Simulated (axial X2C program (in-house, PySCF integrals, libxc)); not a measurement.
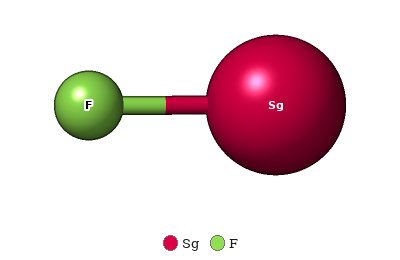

*The molecule at the reference distance of 1.983 Å.*

# Run report: SgF⁻, relativistic diatomic calculation

SgF⁻, single determinant with Ω = 2. Computed at this level: HF, two-component X2C with atomic mean-field Coulomb and Gaunt terms, Sg dyall-acv3z, F dyall-av3z (cores contracted) (axial X2C program (in-house, PySCF integrals, libxc)).

Summary:

- outcome: converged
- bond length rₑ: 2.013 Å
- ωₑ: 495.7 cm⁻¹
- energy at the minimum: −40753.84761 hartree
- depth below the fragments: 2.88 eV
- hardware: 1 thread of Arm Neoverse V1, 24 GiB of memory available, shared host
- wall time: 15 s

Remarks:

Hartree–Fock lacks correlation, so it usually binds too weakly. Caveats: 5 of the 10 points asked for were kept.

Input:
```
{"zs": [106, 9], "q": -1, "bas": ["dyall-acv3z", "dyall-av3z"], "levels": ["PBE0", "HF", "PBE50"], "cc": true, "r0": 2.07, "thr": -1.0, "nmax": 90, "npts": 10, "nst": 2, "ntry": 6}
```

The line is the task of a batch: nuclear charges, charge, bases, the levels to run, a first guess of the distance and further settings. This report covers HF with spin-orbit coupling. The log is that of the reference distance 1.983 Å.

The run was one of a batch that the task file lists, launched with:
```bash
python <driver script> task.json out
```

Log:
```
two-component X2C + atomic mean field  HF
basis functions 285  fitting functions 1267  grid points 5076
iter        total energy     max residual
   1     -40753.778073113     2.48e+00
   2     -40753.838635355     1.62e-02
   3     -40753.842469236     5.74e-03
   4     -40753.843948336     4.70e-03
   5     -40753.844889600     4.30e-03
   6     -40753.845980416     3.25e-03
   7     -40753.846418881     2.53e-03
   8     -40753.846806819     1.62e-03
   9     -40753.846998056     9.85e-04
  10     -40753.847156044     5.49e-04
  11     -40753.847235141     3.63e-04
  12     -40753.847283351     2.20e-04
  13     -40753.847310837     1.42e-04
  14     -40753.847323723     9.73e-05
  15     -40753.847327930     5.41e-05
  16     -40753.847329320     2.62e-05
  17     -40753.847329671     1.12e-05
  18     -40753.847329778     1.02e-05
  19     -40753.847329806     1.09e-05
  20     -40753.847329815     8.58e-06
  21     -40753.847329818     5.49e-06
  22     -40753.847329819     3.42e-06
  23     -40753.847329820     1.39e-06
converged
one-electron -55476.09170872  Coulomb 15159.54284828  exact exchange -640.90214154  xc functional 0.00000000  nuclear repulsion 254.58147212  atomic mean-field constant -50.97779996
```

The points of the curve:

```
R (Å)    E (hartree)  dipole (D; origin at the first atom, positive when the second is positive)  highest filled (eV)  lowest empty (eV)
1.864  −40753.839034                                                                        0.73                −0.69               2.11
1.923  −40753.844844                                                                        0.28                −0.77               2.11
1.983  −40753.847330                                                                       −0.23                −0.86               2.11
2.052  −40753.847174                                                                       −0.85                −0.99               2.11
2.122  −40753.844712                                                                       −1.48                −1.13               2.11
```

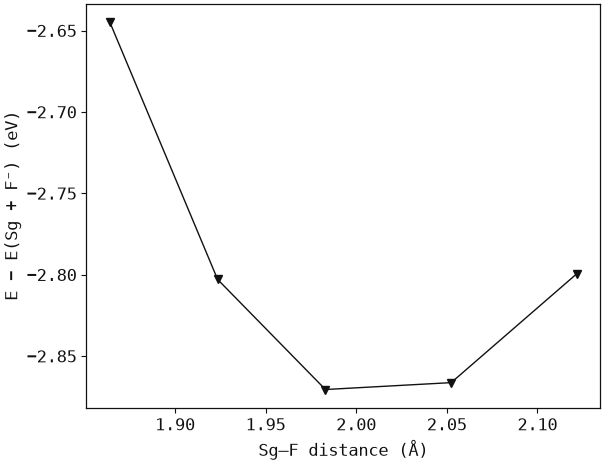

*Energy at 5 bond lengths, for one set of occupations held fixed; the line joins the points.*

A polynomial of degree 3 through 5 points gives rₑ = 2.013 Å, ωₑ = 495.7 cm⁻¹ and Bₑ = 0.2345 cm⁻¹. The minimum lies 2.88 eV below Sg + F⁻, each computed as one determinant at the same level.

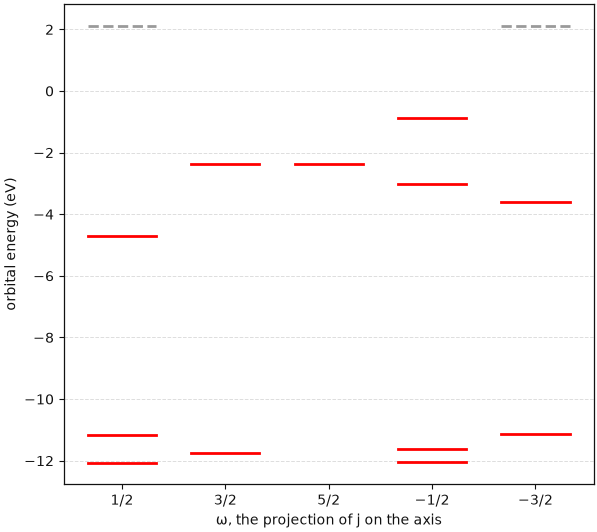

*Orbital energies near the frontier at 1.98 Å, filled (solid) and empty (dashed).*

The highest filled spinor (−1/2; 71 % Sg s, 17 % Sg p) lies at −0.86 eV, the lowest empty one (1/2; 100 % Sg p) at 2.11 eV.
